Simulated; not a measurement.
# Calculations on BH4O2

Part 1: Relaxation

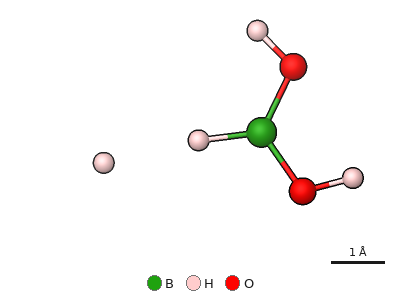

This is the input geometry for a relaxation of BH4O2 (multiplicity 2). The picture is a ball-and-stick view, seen face on.

The run was meant to prepare an end point of a later path (reaction) calculation, from a guessed geometry; whether the relaxed structure still is that end point isn't judged here.

Method: UKS revPBE/6-31G* in the program.

The input:
```yaml
crystal:
  periodic: [false, false, false]
  atoms:
    - { symbol: B, position_ang: [0.080713, -0.236459, 0.000136] }
    - { symbol: H, position_ang: [-0.073609, 0.014182, 1.166424] }
    - { symbol: O, position_ang: [1.368894, -0.27493, -0.478989] }
    - { symbol: H, position_ang: [1.362596, -0.502496, -1.433476] }
    - { symbol: O, position_ang: [-0.982449, -0.498317, -0.84991] }
    - { symbol: H, position_ang: [-1.824507, -0.447374, -0.361619] }
    - { symbol: H, position_ang: [-0.141537, 0.146794, 3.031034] }
magnetization:
  spin_polarized: true
  initial_magnetization: 1
basis:
  gaussian: { orbitals: "6-31G*" }
hamiltonian:
  xc: revpbe
relax:
  f_tol: 0.03
  max_steps: 50
output:
  orbitals: {}
```

Command:
```bash
dft run input.yaml --threads 1 --pin off --max-ram 2048MiB --backend cpu --events-out ev --progress --plain --runs-dir out
```

Q: What does the optimiser find from here?

A: Over 9 accepted moves (10 points after the start) the energy falls by 1.67 kcal/mol. The largest force component goes from 0.32 to 0.011 eV/Å. The line search rejected the trial step at point 9 of the run, counted from 0. The forces were under the threshold at step 4 (counted from 0), but the run went on from there. The largest move after the best rigid fit is that of H7, 1.32 Å. Largest moves by element: H 1.32 Å, O 0.24 Å, B 0.22 Å. Near-neighbour distances that change, for instance: B1–H2 1.203 → 1.209 Å. The run took 22 s on 1 thread of Arm Neoverse V1, on a shared host, peak memory 0.12 GiB.

History of the run:

| step | E − E(0), kcal/mol | largest force component, eV/Å | note |
| --- | --- | --- | --- |
| 0 | 0.00 | 0.3239 |  |
| 1 | -0.28 | 0.1428 |  |
| 2 | -0.82 | 0.3406 |  |
| 3 | -1.23 | 0.2174 |  |
| 4 | -1.47 | 0.0294 |  |
| 5 | -1.58 | 0.0626 |  |
| 6 | -1.59 | 0.1180 |  |
| 7 | -1.66 | 0.0273 |  |
| 8 | -1.67 | 0.0297 |  |
| 9 | -1.63 | 0.1964 | rejected |
| 10 | -1.67 | 0.0114 |  |

Final geometry:

```xyz
7

B     0.1042   -0.2925   -0.2110
H    -0.0261   -0.0772    0.9711
O     1.3808   -0.3154   -0.7175
H     1.3554   -0.5040   -1.6789
O    -0.9687   -0.5141   -1.0568
H    -1.8089   -0.4681   -0.5637
H    -0.2465    0.3726    4.3304
```

After the run, drawn alike:

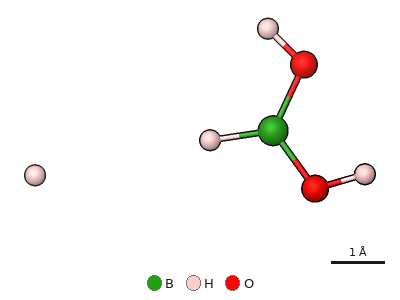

Part 2: Relaxation

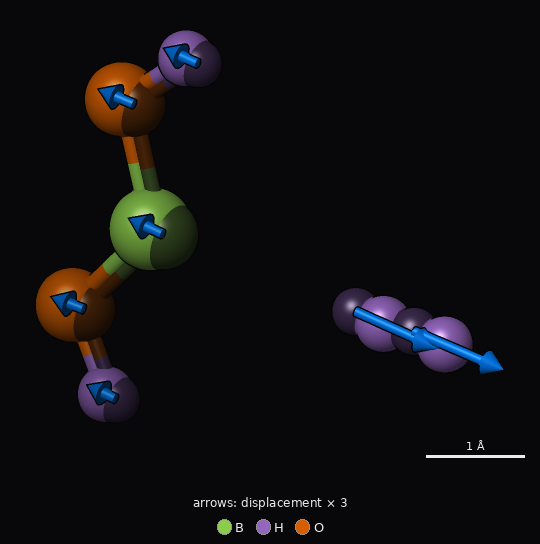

A relaxation of BH4O2 (multiplicity 2). The starting structure is drawn faded, the final one solid; blue arrows show the displacements, 3 times their true length. The two geometries are superimposed by the best rigid fit.

The picture is a ball-and-stick view, seen at a tilt.

The run was meant to prepare an end point of a later path (reaction) calculation, from a guessed geometry; whether the relaxed structure still is that end point isn't judged here.

These are results of UKS revPBE/6-31G* in the program, not measurements.

The input:
```yaml
crystal:
  periodic: [false, false, false]
  atoms:
    - { symbol: B, position_ang: [-0.018056, -0.313957, -0.412633] }
    - { symbol: H, position_ang: [0.024149, -0.098522, 1.974286] }
    - { symbol: O, position_ang: [1.094748, -0.405866, -1.21012] }
    - { symbol: H, position_ang: [1.904568, -0.3989, -0.667551] }
    - { symbol: O, position_ang: [-1.262432, -0.309879, -0.990427] }
    - { symbol: H, position_ang: [-1.954503, -0.242137, -0.307117] }
    - { symbol: H, position_ang: [0.001626, -0.029339, 2.687163] }
magnetization:
  spin_polarized: true
  initial_magnetization: 1
basis:
  gaussian: { orbitals: "6-31G*" }
hamiltonian:
  xc: revpbe
relax:
  f_tol: 0.03
  max_steps: 50
output:
  orbitals: {}
```

Command:
```bash
dft run input.yaml --threads 1 --pin off --max-ram 2048MiB --backend cpu --events-out ev --progress --plain --runs-dir out
```

**Atoms of which element are displaced furthest, and by how much?**

Hydrogen: up to 0.38 Å, against 0.15 Å for oxygen.

**What happened in the run?**

After 3 geometry steps the energy has fallen by 1.65 kcal/mol. Largest force component: 1.7 eV/Å at the start, 0.025 eV/Å at the end. The atom that moves furthest after the best rigid fit is H7 (0.38 Å). By element the largest moves are H 0.38 Å, O 0.15 Å, B 0.15 Å. Among the contacts that change: H2–H7 0.717 → 0.751 Å.

Limits of the set-up: the start holds two separate molecules, 2.4 Å apart at their closest, whose relative position is a soft coordinate and is computed without a dispersion correction.

Part 3: Path

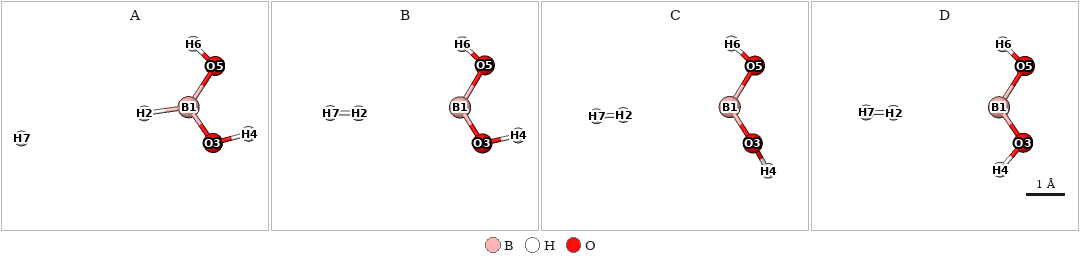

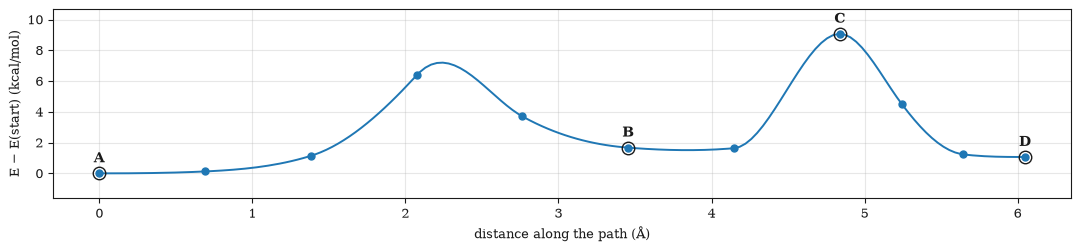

A nudged-elastic-band calculation for BH₄O₂ (multiplicity 2), made up at the start of BH3O2 and H. Images are numbered from 0 (start) to 10 (end). Frames A to D are images 0, 5, 7, 10. Style: ball-and-stick. Shown at a tilt.

Level of theory: UKS revPBE/6-31G*. Run with 9 movable images; climbing image; force threshold 0.05 eV/Å; iteration limit 60; starting path through a guess of the saddle point.

Read off the barrier and say what moves.

The path has more than one stage, and so few images may leave a stage unresolved. Breaking: B1–H2 (1.21 → 2.94 at the top → 2.90 Å). Forming: H2–H7 (3.40 → 0.75 at the top → 0.75 Å). The highest point, image 7, lies 9.1 kcal/mol above the start and 8.0 kcal/mol above the end; the end is at +1.1 kcal/mol relative to the start. The band converged in 25 iterations. The largest component of the band force went from 27 to 0.024 eV/Å. The climbing image converged on the top of the path. Its vibrational analysis gives one imaginary mode (581i cm⁻¹), as a transition state must have.

Limits of the set-up: the start holds two separate molecules, 3.4 Å apart at their closest, whose relative position is a soft coordinate and is computed without a dispersion correction.
